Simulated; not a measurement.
System: U⁸⁷⁺ (Z = 92, 5 electrons), configuration [He] 2s2 2p1 (2p1/2: 1). Computed with the in-house radial solver: Dirac Kohn-Sham, PBE, spin-unpolarised, spherical densities, finite nucleus.

```
Z 92
configuration [He] 2s2 2p1 3s0 3p0 3d0
relativity Dirac
functional pbe,pbe
spin unpolarised
j_filling energy
nucleus finite rms 5.8571 fm
c 137.035999084
```

Wanted: the electron density ρ(r) on a logarithmic scale.

The density falls from 2.6×10⁶ electrons/bohr³ at the inner end (r = 0.00055 bohr) to 0.001 at r = 0.229 bohr, a common measure of the size of an atom or ion. The steps in the slope mark the shells; the radial density has its minima at 0.029 bohr.

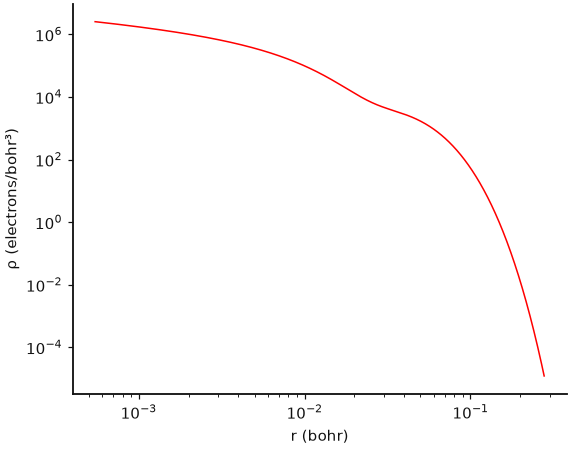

Cost: the run behind this needed 0.04 s of wall time on one thread (processor not recorded).
